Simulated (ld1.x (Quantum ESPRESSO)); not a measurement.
**Run report: Fm, pseudopotential generation (part 2 of 2)**

The same run, continued: fermium (Fm, Z = 100), core [Xe] 4f14 5d10, reference valence 5f12 6s2 6p6 6d0 7s2 7p0, valence charge 22. Method: TM potential, PBE, scalar-relativistic, made with ld1.x (Quantum ESPRESSO) 7.5.

**Output of the test run (extracts), continued**
```
     ---------------------- Testing the pseudopotential ----------------------

     Fm
     scalar relativistic calculation

     atomic number is100.00   valence charge is 22.00
     dft =PBE   lsd =0 sic =0 latt =0  beta=0.20 tr2=1.0E-14
     mesh =1297 r(mesh) =  98.97129 xmin = -7.00 dx = 0.01250

     n l     nl             e AE (Ry)        e PS (Ry)    De AE-PS (Ry)
     4 3     5F   1(12.00)       -1.17893       -1.18089        0.00196
     1 0     6S   1( 2.00)       -5.23517       -5.23753        0.00236
     2 1     6P   1( 5.00)       -2.60712       -2.60804        0.00092
     3 2     6D   1( 0.00)       -0.60716       -0.61204        0.00488
     2 0     7S   1( 2.00)       -0.81063       -0.82635        0.01572  !
     3 1     7P   1( 0.00)       -0.43426       -0.44541        0.01115  !

     eps = 5.7E-15  iter = 12

     Etot =  -69465.092950 Ry,  -34732.546475 Ha, -945120.737443 eV
     Etotps =  -336.780620 Ry,    -168.390310 Ha,   -4582.133770 eV
     dEtot_ae =       2.204811 Ry
     dEtot_ps =       2.210030 Ry,   Delta E=      -0.005219 Ry

     Ekin =     236.277783 Ry,     118.138891 Ha,    3214.723006 eV
     Encl =    -652.590404 Ry,    -326.295202 Ha,   -8878.944769 eV
     Ehrt =     290.135550 Ry,     145.067775 Ha,    3947.495264 eV
     Ecxc =     -50.549141 Ry,     -25.274570 Ha,    -687.756095 eV
     (Ecc =     -13.424083 Ry,      -6.712041 Ha,    -182.643951 eV)
     Epseu=    -160.054409 Ry,     -80.027205 Ha,   -2177.651175 eV

     ---------------------- End of pseudopotential test ----------------------

     ---------------------- Testing the pseudopotential ----------------------

     Fm
     scalar relativistic calculation

     atomic number is100.00   valence charge is 22.00
     dft =PBE   lsd =0 sic =0 latt =0  beta=0.20 tr2=1.0E-14
     mesh =1297 r(mesh) =  98.97129 xmin = -7.00 dx = 0.01250

     n l     nl             e AE (Ry)        e PS (Ry)    De AE-PS (Ry)
     4 3     5F   1(11.00)       -0.71552       -0.71217       -0.00335
     1 0     6S   1( 2.00)       -4.72808       -4.72186       -0.00622  !
     2 1     6P   1( 6.00)       -2.07258       -2.07124       -0.00134
     3 2     6D   1( 1.00)       -0.11779       -0.11290       -0.00489
     2 0     7S   1( 2.00)       -0.35836       -0.36238        0.00402
     3 1     7P   1( 0.00)       -0.08101       -0.07944       -0.00158

     eps = 2.8E-15  iter = 16

     Etot =  -69466.828883 Ry,  -34733.414442 Ha, -945144.356010 eV
     Etotps =  -338.525075 Ry,    -169.262538 Ha,   -4605.868285 eV
     dEtot_ae =       0.468878 Ry
     dEtot_ps =       0.465575 Ry,   Delta E=       0.003303 Ry

     Ekin =     225.524046 Ry,     112.762023 Ha,    3068.410960 eV
     Encl =    -664.502333 Ry,    -332.251167 Ha,   -9041.014829 eV
     Ehrt =     300.787744 Ry,     150.393872 Ha,    4092.425746 eV
     Ecxc =     -50.743235 Ry,     -25.371618 Ha,    -690.396884 eV
     (Ecc =     -13.424083 Ry,      -6.712041 Ha,    -182.643951 eV)
     Epseu=    -149.591297 Ry,     -74.795648 Ha,   -2035.293279 eV

     ---------------------- End of pseudopotential test ----------------------

     ---------------------- Testing the pseudopotential ----------------------

     Fm
     scalar relativistic calculation

     atomic number is100.00   valence charge is 22.00
     dft =PBE   lsd =0 sic =0 latt =0  beta=0.20 tr2=1.0E-14
     mesh =1297 r(mesh) =  98.97129 xmin = -7.00 dx = 0.01250

     n l     nl             e AE (Ry)        e PS (Ry)    De AE-PS (Ry)
     4 3     5F   1(10.00)       -3.78761       -3.79624        0.00863  !
     1 0     6S   1( 2.00)       -7.75007       -7.75575        0.00568  !
     2 1     6P   1( 6.00)       -4.96577       -4.98400        0.01823  !
     3 2     6D   1( 0.00)       -2.59334       -2.61553        0.02219  !
     2 0     7S   1( 0.00)       -2.52087       -2.59025        0.06938  !
     3 1     7P   1( 0.00)       -1.85659       -1.95018        0.09359  !

     eps = 8.2E-15  iter = 19

     Etot =  -69460.708083 Ry,  -34730.354042 Ha, -945061.078286 eV
     Etotps =  -332.320176 Ry,    -166.160088 Ha,   -4521.446334 eV
     dEtot_ae =       6.589678 Ry
     dEtot_ps =       6.670474 Ry,   Delta E=      -0.080796 Ry

     Ekin =     214.871589 Ry,     107.435794 Ha,    2923.476896 eV
     Encl =    -596.766344 Ry,    -298.383172 Ha,   -8119.419739 eV
     Ehrt =     241.073720 Ry,     120.536860 Ha,    3279.975057 eV
     Ecxc =     -47.727919 Ry,     -23.863959 Ha,    -649.371416 eV
     (Ecc =     -13.424083 Ry,      -6.712041 Ha,    -182.643951 eV)
     Epseu=    -143.771222 Ry,     -71.885611 Ha,   -1956.107132 eV

     ---------------------- End of pseudopotential test ----------------------
```

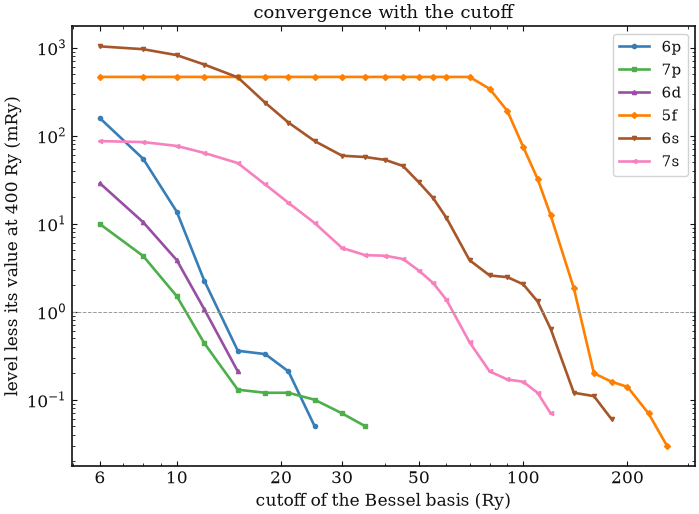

**Figure 1.** The pseudo-atom Hamiltonian at the reference potential is diagonalised in spherical Bessel functions (20 bohr box) up to the cutoff. Curves: distance of each valence level from its value at 400 Ry.

- Cutoffs from which each level stays within 1 mRy: 6p: 15 Ry; 7p: 12 Ry; 6d: 15 Ry; 5f: 160 Ry; 6s: 120 Ry; 7s: 70 Ry.
- Cutoffs for 10 and 1 mRy in the occupation-weighted sum of levels: 160 Ry and 230 Ry, on the ladder of cutoffs that was run.
- Hardest occupied shell: 5f: its level needs 160 Ry to come within 1 mRy, against 120 Ry for 6s.

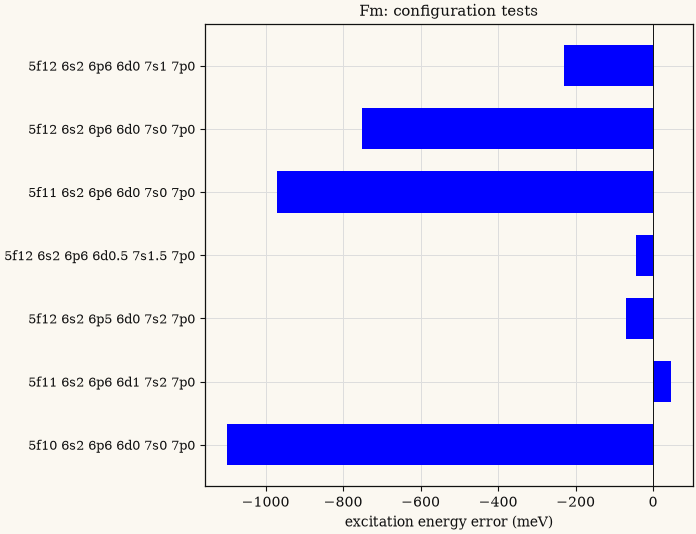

**Figure 2.** Errors, all-electron minus pseudo, of the energies of valence configurations relative to the unpolarised reference 5f12 6s2 6p6 6d0 7s2 7p0.

- Worst configuration: 5f10 6s2 6p6 6d0 7s0 7p0 (charge +4): the error is -1099 meV on an all-electron energy of +89.66 eV relative to the reference, or 1.2 %.
- Errors in meV: 5f12 6s2 6p6 6d0 7s1 7p0: -229; 5f12 6s2 6p6 6d0 7s0 7p0: -750; 5f11 6s2 6p6 6d0 7s0 7p0: -970; 5f12 6s2 6p6 6d0.5 7s1.5 7p0: -45; 5f12 6s2 6p5 6d0 7s2 7p0: -71; 5f11 6s2 6p6 6d1 7s2 7p0: +45; 5f10 6s2 6p6 6d0 7s0 7p0: -1099.
- Configurations within 10 meV and within 50 meV: 0 and 2 of 7.

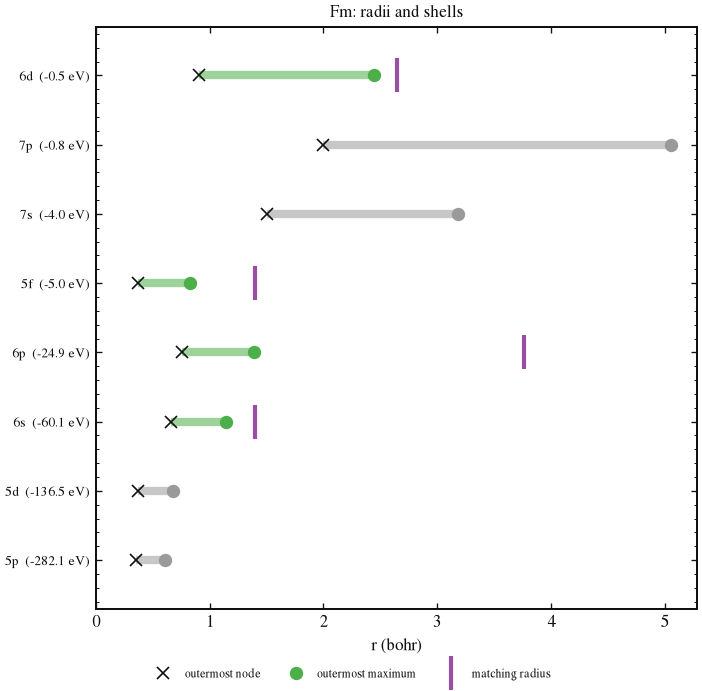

**Figure 3.** Outer shells of the all-electron reference atom: each bar runs from the outermost node (or the nucleus) to the outermost maximum of u(r); the tick is the radius chosen for the pseudo-wave. Shells without a tick have no pseudo-wave of their own. Levels, nodes and maxima are from ld1.x, scalar-relativistic.

- Radii against the shells: 6s: 1.40 bohr, outside the maximum; 6p: 3.76 bohr, outside the maximum; 5f: 1.40 bohr, outside the maximum; 6d: 2.65 bohr, outside the maximum.

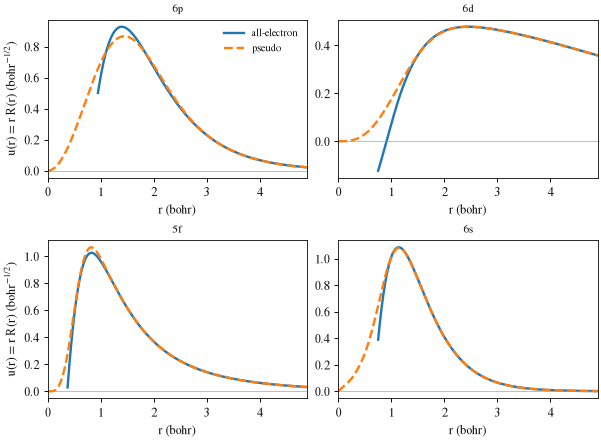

**Figure 4.** Pseudo-waves (dashed) against the all-electron radial functions (solid). The innermost oscillations of some all-electron curves aren't drawn. Reference configuration 5f12 6s2 6p6 6d0 7s2 7p0.

- Matching radii: 6p at 3.76 bohr; 6d at 2.65 bohr; 5f at 1.40 bohr; 6s at 1.40 bohr. The curves merge smoothly, so the plot gives these only roughly.
- Nodes of the pseudo-waves: 6p has no node; 6d has no node; 5f has no node; 6s has no node.
- Cutoffs needed: 160 Ry (loose) and 230 Ry (tight), as the cutoffs, on a coarse ladder, from which the occupation-weighted sum of valence levels, in a spherical-Bessel basis at the reference potential, stays within 10 and 1 mRy of its value at 400 Ry.

Outcome of the run: generated; ld1.x warns of wrong node counts.

The calculation behind this took 2.6 s of wall time on one thread (processor not recorded).
